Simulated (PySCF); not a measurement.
Run report: Os, atomic calculation

System: Os, configuration 1s2 2s2 2p6 3s2 3p6 3d10 4s2 4p6 4d10 4f14 5s2 5p6 5d6 6s1 6p1, multiplicity 7.
Method: unrestricted PBE, x2c-TZVPPall, spin-free X2C-1e, Gaussian nucleus (PySCF).

**Input file**
```python
from pyscf import gto, scf, dft, mp, cc
import basis_set_exchange as bse
mol = gto.M(atom="Os 0 0 0", charge=0, spin=6, symmetry="D2h",
            basis=gto.basis.parse(bse.get_basis("x2c-TZVPPall", elements=["Os"], fmt="nwchem", header=False)),
            nucmod="G")
mf = dft.UKS(mol, xc="PBE").sfx2c1e()
mf.irrep_nelec = {'Ag': (12, 9), 'B1g': (3, 3), 'B2g': (3, 2), 'B3g': (3, 2), 'Au': (1, 1), 'B1u': (7, 6), 'B2u': (6, 6), 'B3u': (6, 6)}
mf.kernel()
```

The script is an equivalent of what the driver set up; the driver started from orbitals of its own, so the log can be shorter than this script's would be, and it computed the properties (radii, ⟨L²⟩, response) afterwards. It held the occupations shell by shell, which the script's counts by irreducible representation don't always enforce.

Launched within a batch (the task file carries these settings):
```bash
OMP_NUM_THREADS=1 python <driver script> TASK.json OUT
```

**Output (extracts)**
```
damping factor = 0
level_shift factor = 0
DIIS = <class 'pyscf.scf.diis.CDIIS'>
diis_start_cycle = 1
diis_space = 10
diis_damp = 0
SCF conv_tol = 1e-09
SCF conv_tol_grad = None
number electrons alpha = 41  beta = 35
XC functionals = PBE
    J. P. Perdew, K. Burke, and M. Ernzerhof.,  Phys. Rev. Lett. 77, 3865 (1996)
    J. P. Perdew, K. Burke, and M. Ernzerhof.,  Phys. Rev. Lett. 78, 1396 (1997)
    J. P. Perdew, K. Burke, and M. Ernzerhof.,  Phys. Rev. Lett. 77, 3865 (1996)
    J. P. Perdew, K. Burke, and M. Ernzerhof.,  Phys. Rev. Lett. 78, 1396 (1997)
cycle= 1 E= -17255.3277691014  delta_E= -0.0297  |g|= 0.303  |ddm|= 0.452
cycle= 2 E= -17255.3222326017  delta_E= 0.00554  |g|= 0.355  |ddm|= 0.289
cycle= 3 E= -17255.3347342134  delta_E= -0.0125  |g|= 0.0251  |ddm|= 0.198
cycle= 4 E= -17255.3349122989  delta_E= -0.000178  |g|= 0.00124  |ddm|= 0.0293
cycle= 5 E= -17255.3349129783  delta_E= -6.79e-07  |g|= 0.000125  |ddm|= 0.00221
cycle= 6 E= -17255.3349129851  delta_E= -6.75e-09  |g|= 8.76e-06  |ddm|= 0.000186
cycle= 7 E= -17255.3349129851  delta_E= -1.82e-11  |g|= 1.5e-06  |ddm|= 1.6e-05
converged SCF energy = -17255.3349129851  <S^2> = 12.001295  2S+1 = 7.0003699
```

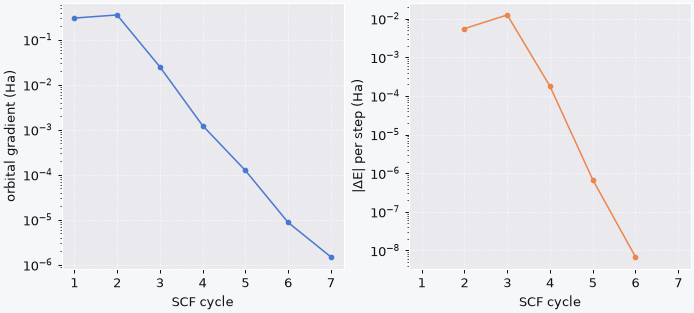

Fig. 1: Convergence: orbital gradient and change of the energy from step to step (the smallest changes aren't drawn) against the SCF cycle. The residual falls almost steadily, with no more than small rises or pauses. It goes from 0.30 to 1.5×10⁻⁶ in 7 steps.

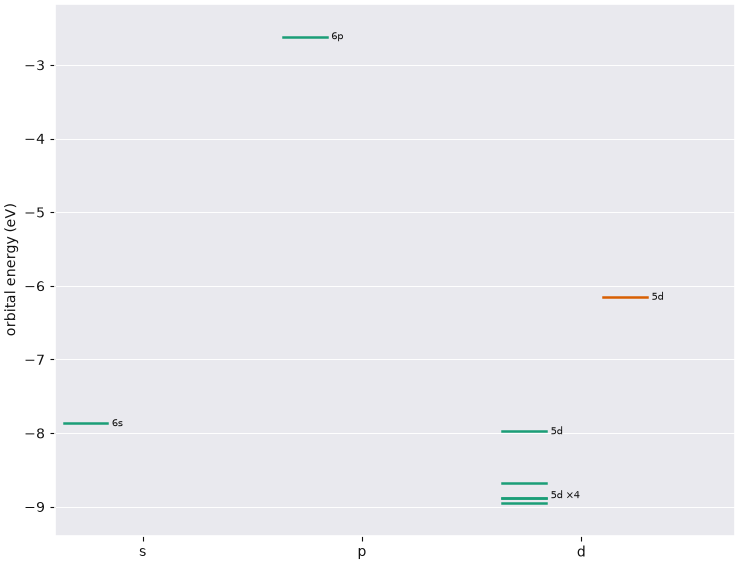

Fig. 2: Orbital energies of the mean field, from the top down to −8.95 eV, by angular momentum, α spin at the left of each column and β at the right; ×n counts the orbitals under one label. Empty levels that the record names by l alone aren't drawn. The highest filled orbital is 6p α at −2.61 eV, the lowest empty one d β at −5.78 eV.

**Key numbers**

| quantity | value |
| --- | --- |
| outcome | converged |
| total energy | −17255.3349 hartree |
| ⟨S²⟩ | 12.001 |
| ⟨L²⟩ | 8.01 |
| SCF iterations | 7 |
| hardware | 1 CPU thread, shared host |
| CPU time | 3.2 s (integrals apart) |

**Remarks**

This is not the ground configuration of the species. ⟨L²⟩ departs from that of the intended term, so the determinant mixes terms.
